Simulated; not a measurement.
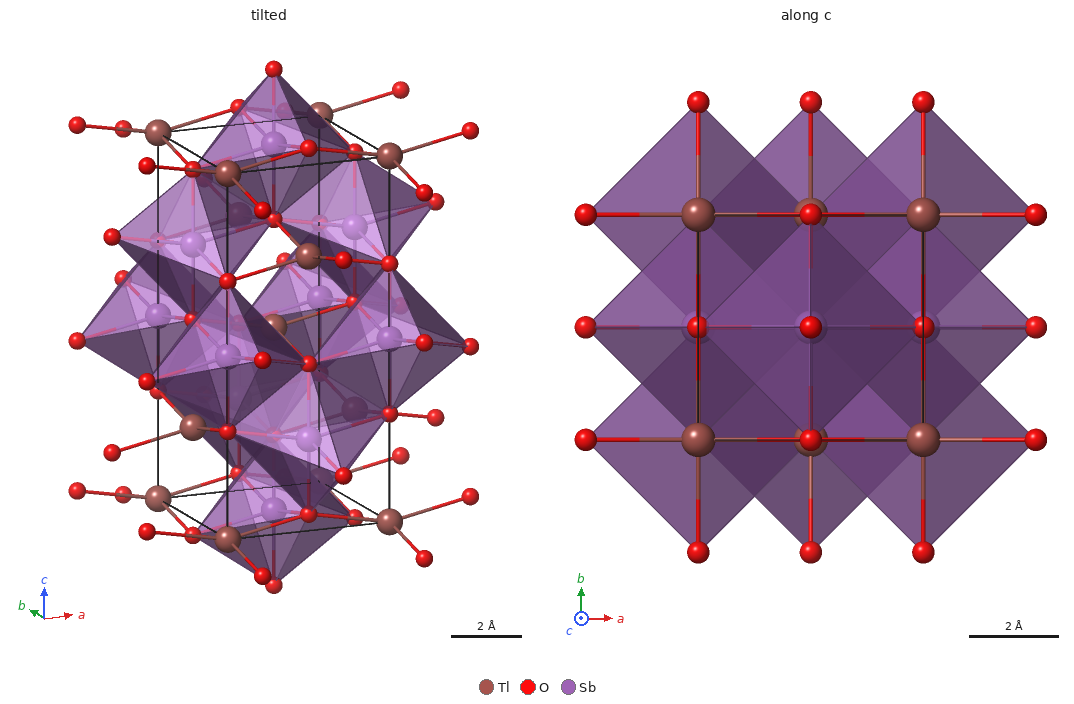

A polyhedral picture of a crystal structure, seen slightly off an axis and along the c axis. One conventional unit cell is framed, with atoms on its boundary repeated. Some atoms of the next cells are drawn as well.

TlSbO2, space group I4_1/amd (No. 141), a = 5.060 Å, b = 5.060 Å, c = 10.862 Å, α = 90.00°, β = 90.00°, γ = 90.00°. Provenance: a structure type filled with these elements by a generator (whether the compound takes this form wasn't checked). Earlier steps of the study may have refined or changed the cell and positions. It was run through an electronic-structure code as a DFT input.

This one geometry was computed with an electronic-structure code (DFT, plane waves, PAW) at three levels of theory: PBE with spin-orbit coupling, r2SCAN and PBE. It was relaxed beforehand with r2SCAN.

Question: Which level gives the highest pressure at this volume, and what does that say about its equilibrium volume?

Answer: Highest: PBE with spin-orbit coupling (2.4 GPa) and PBE (2.7 GPa), which points to the largest equilibrium volume. Lowest, with the smallest volume: r2SCAN (0.0 GPa). Levels within 0.5 GPa of each other can't be told apart.

Question: How does the band gap change with the level of theory?

Answer: PBE with spin-orbit coupling: a metal; PBE: a metal; r2SCAN: a gap of 0.11 eV, indirect.

Question: Collect the results in a table.

Answer:
| level | cutoff (eV) | k-mesh of the run's cell | gap (eV) | pressure (GPa) |
| --- | --- | --- | --- | --- |
| PBE with spin-orbit coupling | 420 | 8×8×8 | metal | 2.4 |
| r2SCAN | 500 | 8×8×8 | 0.11 | 0.0 |
| PBE | 420 | 8×8×8 | metal | 2.7 |

Gaps are taken on the k-mesh, the band path or extra points of each run.

Time and hardware: 3 timed runs behind this (inputs of 8 atoms) took 13 to 32 s of wall time each, on 2 threads of AMD EPYC 7R13 (Zen 3), plus one NVIDIA H100 GPU for one of the runs. Of these: PBE band structure, 13 s on 2 threads; r2SCAN single point, 18 s on 2 threads. This isn't a like-for-like benchmark. The hosts were shared, and the program was a development build.
